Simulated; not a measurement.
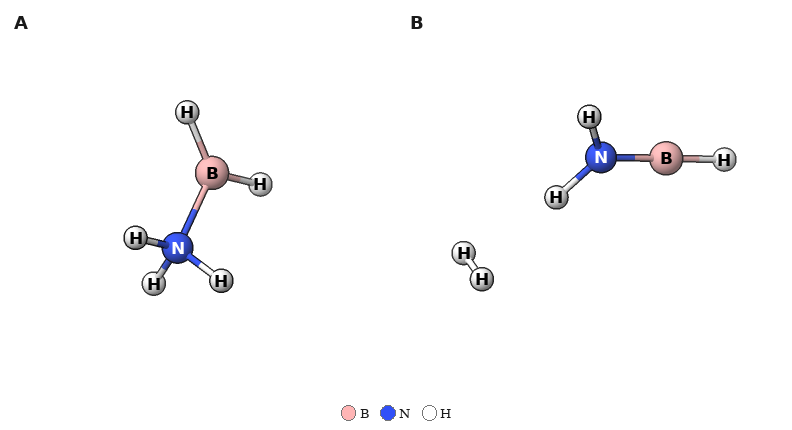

2 stationary structures of one formula. The species has charge +1 and is a spin singlet. Geometries: PBE0-D4/def2-TZVP. Electronic energies: RHF-CCSD(T) (frozen core)/def2-TZVPP, without zero-point energy. No frequency run is at hand to confirm each as a minimum. Each is one conformer, not always the lowest.

> Which structure is the most stable?

A is lowest (Cs); B lies 1.500 eV above it (Cs).

Give E(B) − E(A) in eV at these levels too: PBE0-D4/def2-TZVP; B3LYP-D4/def2-TZVPP; RHF-CCSD(T) (frozen core)/def2-TZVPP; PBE-D4/def2-TZVPP; r2SCAN-D4/def2-TZVPP; ωB97M-V/def2-TZVPP; PBE0-D4/def2-TZVPP.

```
                               level  E(B) − E(A) (eV)
                   PBE0-D4/def2-TZVP            +1.533
                 B3LYP-D4/def2-TZVPP            +1.360
RHF-CCSD(T) (frozen core)/def2-TZVPP            +1.500
                   PBE-D4/def2-TZVPP            +1.383
                r2SCAN-D4/def2-TZVPP            +1.446
                  ωB97M-V/def2-TZVPP            +1.412
                  PBE0-D4/def2-TZVPP            +1.538
```

Run times: 14 timed runs behind this (inputs of 7 atoms) took 0.7 to 6.5 s of wall time each (median 1.4 s), on 2 threads of Arm Neoverse V2. Of these: PBE-D4/def2-TZVPP (2 runs), 0.7 to 0.75 s each; PBE0-D4/def2-TZVP relaxation, 6.5 s. The times give a sense of scale, and aren't a controlled comparison. The hosts were shared with other jobs. The program was a development build.
